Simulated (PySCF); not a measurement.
## NMR shielding calculation, with input and output: C6H11FSi

System: C6H11FSi.
Method: GIAO PBE0/pcSseg-1 NMR shielding, non-relativistic, gas phase (PySCF 2.14.0).

The geometry comes from this level: GFN2-xTB. Figures and captions count atoms from 1; the log counts them from 0 in places.

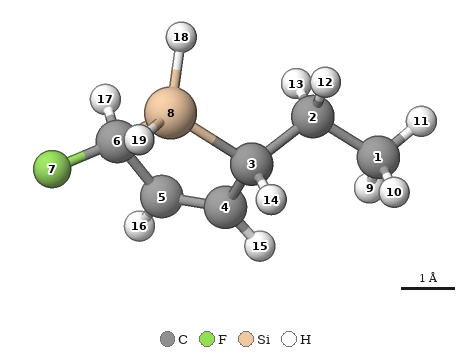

Figure 1. The input geometry (ball-and-stick view, seen at a tilt; atoms are numbered from 1 in the order of the input).

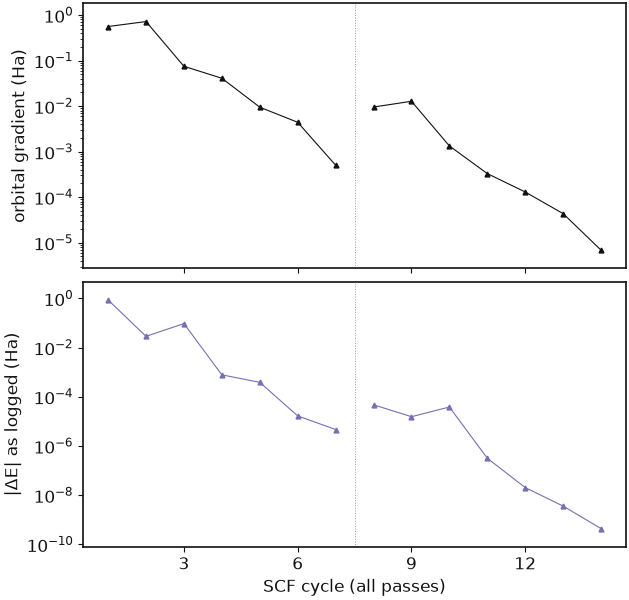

Figure 2. Convergence of the self-consistent field: orbital gradient and size of the energy change against the SCF cycle. The dotted line marks the change from a coarse to the final integration grid. The first 7 cycles use a coarse grid, the final grid takes over at cycle 8, and the field converges after 14 cycles in all.

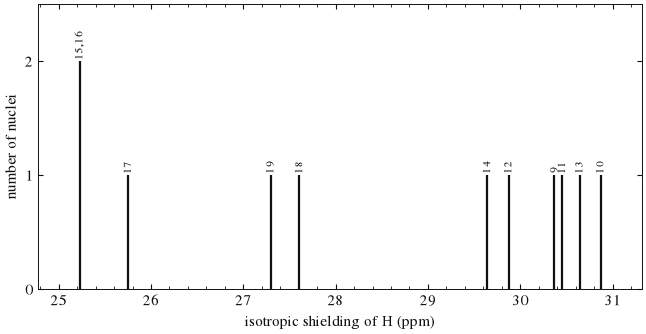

Figure 3. Isotropic shieldings of the hydrogen nuclei in this fixed geometry, labelled by atom number; shielding grows to the right, so chemical shift grows to the left. The least shielded is H15 (25.2 ppm), the most shielded H10 (30.9 ppm).

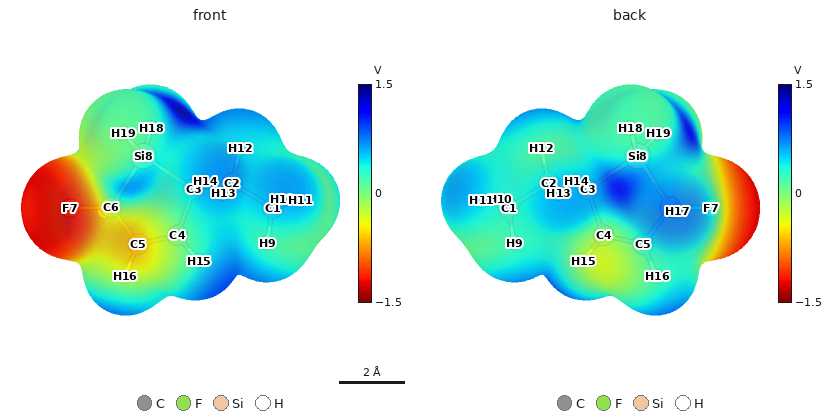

Figure 4. The electrostatic potential painted on the density surface at 0.002 e/bohr³, seen face on and from behind; red is negative and blue positive.

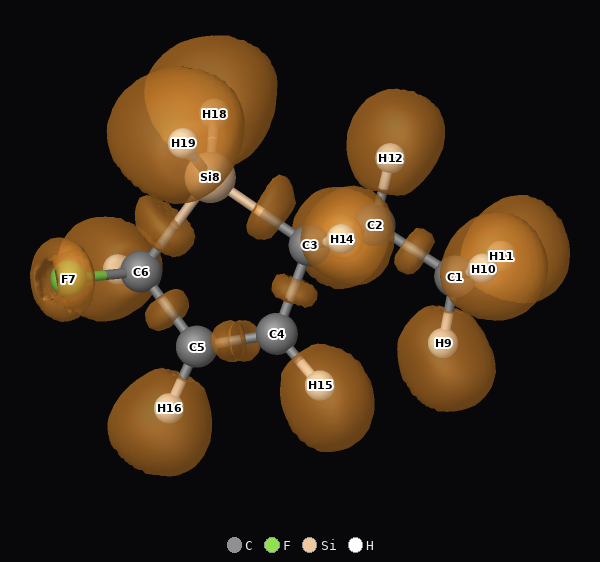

Figure 5. Isosurface of the electron localisation function at 0.85 (orange), seen face on. Only the valence region is drawn (cores and ρ < 0.01 e/Å³ removed). Values along some short contacts: C–C (1.32 Å): the ELF peaks at about 0.95 between the atoms (a double or triple bond).

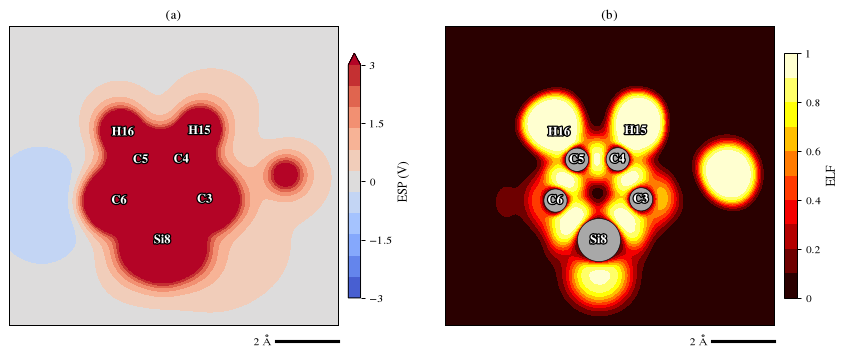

Figure 6. (a) electrostatic potential; (b) ELF on the plane of atoms C3, C4 and H15. Grey discs, where drawn, cover atomic cores. The section cuts through C, Si and H sites. C–C (1.32 Å): the ELF peaks at about 0.95 between the atoms; a double or triple bond. C–Si (1.92 Å): the ELF peaks at about 0.95 between the atoms, as expected for localised, shared-pair bonding.

The input and output of the run follow.

**Input file**
```
{"job": {"kind": "nmr", "xc": "PBE0", "basis": "pcSseg-1"}, "charge": 0, "multiplicity": 1}
C      2.576555    -0.570949    -0.035477
C      1.445799     0.435797    -0.219295
C      0.239685     0.163102     0.692991
C     -0.443901    -1.130424     0.344958
C     -1.676280    -1.112625    -0.134450
C     -2.355598     0.212205    -0.304344
F     -3.607465     0.195217     0.310597
Si    -1.150373     1.471527     0.514795
H      2.267556    -1.566785    -0.342712
H      2.886825    -0.610409     1.007106
H      3.437121    -0.284083    -0.636384
H      1.825108     1.436644    -0.000349
H      1.117263     0.426569    -1.261054
H      0.618954     0.091319     1.717994
H      0.096517    -2.055032     0.486843
H     -2.228656    -2.003982    -0.392018
H     -2.572530     0.403454    -1.363009
H     -0.806241     2.563479    -0.396931
H     -1.680146     1.944228     1.790652
```

The first line tells a small driver script what to run in PySCF; the rest is the geometry in Å.

Launched with:
```bash
OMP_NUM_THREADS=1 python <driver script> task.json out
```

**Log**
```
coarse grid: 16048 points
cycle   1  E = -623.8905087913  dE =  8.565e-01  |g| = 5.589e-01  |ddm| = 3.843e+00
cycle   2  E = -623.8620526143  dE =  2.846e-02  |g| = 7.182e-01  |ddm| = 9.940e-01
cycle   3  E = -623.9558439041  dE = -9.379e-02  |g| = 7.476e-02  |ddm| = 5.681e-01
cycle   4  E = -623.9566187400  dE = -7.748e-04  |g| = 4.087e-02  |ddm| = 8.567e-02
cycle   5  E = -623.9570025111  dE = -3.838e-04  |g| = 9.460e-03  |ddm| = 3.774e-02
cycle   6  E = -623.9570190824  dE = -1.657e-05  |g| = 4.410e-03  |ddm| = 1.080e-02
cycle   7  E = -623.9570237252  dE = -4.643e-06  |g| = 5.036e-04  |ddm| = 4.257e-03
final grid: 149872 points
cycle   8  E = -624.0120116649  dE = -4.709e-05  |g| = 9.541e-03  |ddm| = 3.791e-02
cycle   9  E = -624.0119962840  dE =  1.538e-05  |g| = 1.277e-02  |ddm| = 1.934e-02
cycle  10  E = -624.0120343287  dE = -3.804e-05  |g| = 1.335e-03  |ddm| = 1.105e-02
cycle  11  E = -624.0120346440  dE = -3.153e-07  |g| = 3.300e-04  |ddm| = 1.288e-03
cycle  12  E = -624.0120346642  dE = -2.023e-08  |g| = 1.302e-04  |ddm| = 3.279e-04
cycle  13  E = -624.0120346678  dE = -3.571e-09  |g| = 4.358e-05  |ddm| = 1.270e-04
cycle  14  E = -624.0120346682  dE = -4.352e-10  |g| = 6.865e-06  |ddm| = 4.483e-05
converged SCF energy = -624.0120346682

GIAO shielding tensors (ppm)
atom      isotropic    diamagn.    paramagn.     s11        s22        s33       span
  0 C      169.183     246.708     -77.524    151.481    169.676    186.394     34.913
  1 C      154.355     247.364     -93.009    143.927    152.051    167.087     23.160
  2 C      151.364     251.939    -100.575    135.788    156.549    161.756     25.969
  3 C       40.689     256.870    -216.181    -72.082     45.656    148.492    220.574
  4 C       44.582     255.043    -210.461    -60.560     61.564    132.743    193.302
  5 C       92.585     251.720    -159.135     48.336     81.107    148.311     99.975
  6 F      414.778     470.722     -55.944    375.568    416.033    452.733     77.166
  7 Si     373.351     880.524    -507.174    329.772    369.735    420.545     90.774
  8 H       30.369      30.414      -0.045     25.555     29.862     35.690     10.134
  9 H       30.869      29.621       1.248     27.014     28.809     36.785      9.772
 10 H       30.455      27.906       2.549     25.671     27.705     37.989     12.319
 11 H       29.873      31.517      -1.644     23.506     30.569     35.544     12.038
 12 H       30.643      32.295      -1.652     25.654     31.536     34.739      9.084
 13 H       29.643      32.891      -3.248     26.212     28.380     34.337      8.125
 14 H       25.214      32.966      -7.751     22.931     24.268     28.445      5.514
 15 H       25.238      31.123      -5.885     23.227     25.231     27.257      4.030
 16 H       25.752      30.134      -4.382     22.437     27.308     27.511      5.074
 17 H       27.608      29.455      -1.848     24.237     26.235     32.351      8.114
 18 H       27.295      28.924      -1.629     24.167     25.158     32.560      8.393
```

**Key numbers**

| quantity | value |
| --- | --- |
| outcome | converged |
| total energy | −624.012035 hartree |
| HOMO | −7.43 eV |
| LUMO | −0.05 eV |
| dipole moment | 2.38 D |
| isotropic shielding, C | 40.7 to 169.2 ppm |
| isotropic shielding, F | 414.8 ppm |
| isotropic shielding, Si | 373.4 ppm |
| isotropic shielding, H | 25.2 to 30.9 ppm |
| hardware | 1 CPU thread, shared host |
| wall time | 1.8 min |
| peak memory | 0.82 GiB |

Hardware: one thread of AMD EPYC. The machine was shared with other jobs.
